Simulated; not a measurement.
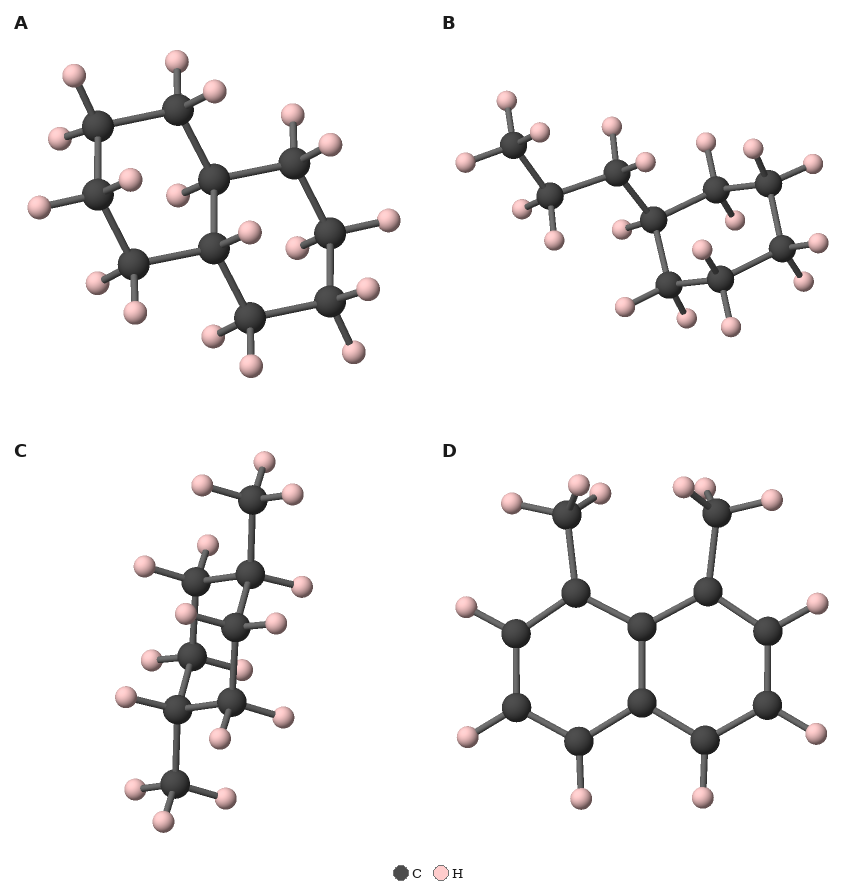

```sh
dft run in.yaml --threads 4 --pin off --events-out ev --progress --plain --max-ram 66560MiB --backend cpu
```

```yaml
crystal:
  periodic: [false, false, false]
  atoms:
    - {symbol: C, position_ang: [-1.722124, -3.069924, -0.016463]}
    - {symbol: C, position_ang: [-0.666287, -2.147329, -0.600747]}
    - {symbol: C, position_ang: [-0.928117, -0.684277, -0.281112]}
    - {symbol: C, position_ang: [0.036907, 0.297441, -0.944866]}
    - {symbol: C, position_ang: [-0.396736, 1.748665, -0.727174]}
    - {symbol: C, position_ang: [-0.184472, 2.219255, 0.706779]}
    - {symbol: C, position_ang: [1.260869, 2.022669, 1.143838]}
    - {symbol: C, position_ang: [1.708402, 0.580422, 0.947189]}
    - {symbol: C, position_ang: [1.489080, 0.129069, -0.491060]}
    - {symbol: H, position_ang: [-2.715680, -2.827716, -0.404430]}
    - {symbol: H, position_ang: [-1.518741, -4.116897, -0.253223]}
    - {symbol: H, position_ang: [-1.764724, -2.978256, 1.072732]}
    - {symbol: H, position_ang: [0.317916, -2.442515, -0.223037]}
    - {symbol: H, position_ang: [-0.624364, -2.276491, -1.688949]}
    - {symbol: H, position_ang: [-1.945966, -0.431879, -0.604509]}
    - {symbol: H, position_ang: [-0.923731, -0.552405, 0.806508]}
    - {symbol: H, position_ang: [-0.000657, 0.096156, -2.023429]}
    - {symbol: H, position_ang: [0.185947, 2.393335, -1.396770]}
    - {symbol: H, position_ang: [-1.446427, 1.869616, -1.014843]}
    - {symbol: H, position_ang: [-0.846986, 1.666387, 1.382445]}
    - {symbol: H, position_ang: [-0.467432, 3.272367, 0.797500]}
    - {symbol: H, position_ang: [1.907186, 2.680057, 0.547937]}
    - {symbol: H, position_ang: [1.388374, 2.324216, 2.187930]}
    - {symbol: H, position_ang: [1.151858, -0.070134, 1.632101]}
    - {symbol: H, position_ang: [2.763888, 0.471443, 1.214184]}
    - {symbol: H, position_ang: [1.815193, -0.906518, -0.620510]}
    - {symbol: H, position_ang: [2.126823, 0.733255, -1.148020]}
basis:
  gaussian: {orbitals: def2-SVP}
hamiltonian: {xc: pbe0, dispersion: d4}
output: {orbitals: {seedname: orbitals}}
```

### Which picture belongs to the input above?

B. The file holds C9H18, `CCCC1CCCCC1`.

Cost: 4 timed runs behind this (inputs of 24 to 28 atoms) took 4.2 to 13 s of wall time each, on 4 threads of AMD EPYC 7R13, plus one NVIDIA H100 GPU for 3 of the runs. The hosts and some GPUs were shared, so the times are rough. The program was a development build.
